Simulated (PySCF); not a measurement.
# Two runs on C2H3AlS

System: C2H3AlS, SMILES C#[C][AlH][SH].
Method of run A: RKS PBE-D4/def2-TZVPP, density fitting (PySCF 2.14.0).

The geometry comes from this level: PBE0-D4/def2-TZVP. Text and figures count atoms from 1; the logs count them from 0 in places.

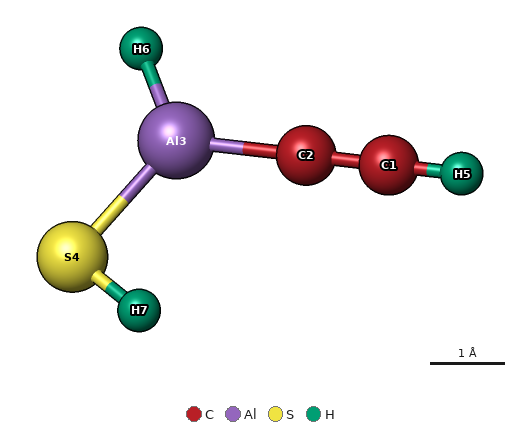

Fig. 1: The structure (ball-and-stick view, seen at a tilt; atoms are numbered from 1 in the order of the input). Sticks mark near contacts.

## The input, run A
```python
import json, numpy as np
from pyscf import gto, scf, dft, mp, cc
EV, BOHR = 27.211386245988, 0.529177210903
mol = gto.M(atom="""
C -1.937669 -0.657367 -0.465398
C -0.873138 -0.391221 0.045538
Al 0.800272 0.031823 0.841601
S 2.264805 1.095578 -0.365521
H -2.876961 -0.892344 -0.913364
H 1.167024 -0.352294 2.321270
H 1.451052 1.138674 -1.434953
""", basis="def2-tzvpp", charge=0, spin=0, max_memory=4335, verbose=0)
def mean_field(mol, dm=None):
    mf = dft.RKS(mol, xc="pbe").density_fit()
    mf.conv_tol = 1e-9; mf.grids.level = 4
    mf.kernel(dm0=dm)
    if not mf.converged: mf = mf.newton().run(mf.mo_coeff, mf.mo_occ)
    assert mf.converged
    return mf
def d4(mol):
    from pyscf.dispersion.dftd4 import DFTD4Dispersion
    real = gto.M(atom=[(mol.atom_pure_symbol(i), mol.atom_coord(i)) for i in range(7)], unit='B', charge=mol.charge, spin=None, basis='def2-svp', verbose=0)
    r = DFTD4Dispersion(real, xc="pbe", atm=True).get_dispersion(grad=True); return r["energy"], r["gradient"]
def energy_and_gradient(mol, dm=None):
    mf = mean_field(mol, dm); e, g = d4(mol)
    return mf, (mf.e_tot + e) * EV, (mf.nuc_grad_method().kernel()[:7] + g) * EV / BOHR
out = {}
mf = mean_field(mol); e = d4(mol)[0]
out.update(energy=(mf.e_tot + e) * EV, converged=True, dispersion=e * EV)
out['s2'] = mf.spin_square()[0]; out['nelec'] = mol.nelec
print(f"Total energy {out['energy']:.6f} eV, <S^2> {out['s2']:.4f}")
json.dump(out, open("out.json", "w"), default=float)
```

Launched with:
```bash
OMP_NUM_THREADS=2 python run.py
```

Hardware: 2 threads of Intel Xeon @ 2.60GHz, 23 GiB of memory available, shared host.

## Output (run A)
```
Total energy -19544.864254 eV, <S^2> 0.0000
```

The input of run B differs as follows (lines with − go, lines with + come):
```diff
-    mf = dft.RKS(mol, xc="pbe").density_fit()
+    mf = dft.RKS(mol, xc="pbe0").density_fit()
-    r = DFTD4Dispersion(real, xc="pbe", atm=True).get_dispersion(grad=True); return r["energy"], r["gradient"]
+    r = DFTD4Dispersion(real, xc="pbe0", atm=True).get_dispersion(grad=True); return r["energy"], r["gradient"]
```

Predict how the results change.

The total energies belong to different models, so their difference says nothing on which is more stable or more accurate. The functional changes from PBE to PBE0.

## Output (run B)
```
Total energy -19546.503823 eV, <S^2> 0.0000
```

## The two runs side by side

| quantity | run A | run B |
| --- | --- | --- |
| outcome | converged | converged |
| total energy (hartree) | −718.260513 | −718.320766 |
| basis functions | 188 | 188 |
| wall time (shared host) | 12 s | 10 s |
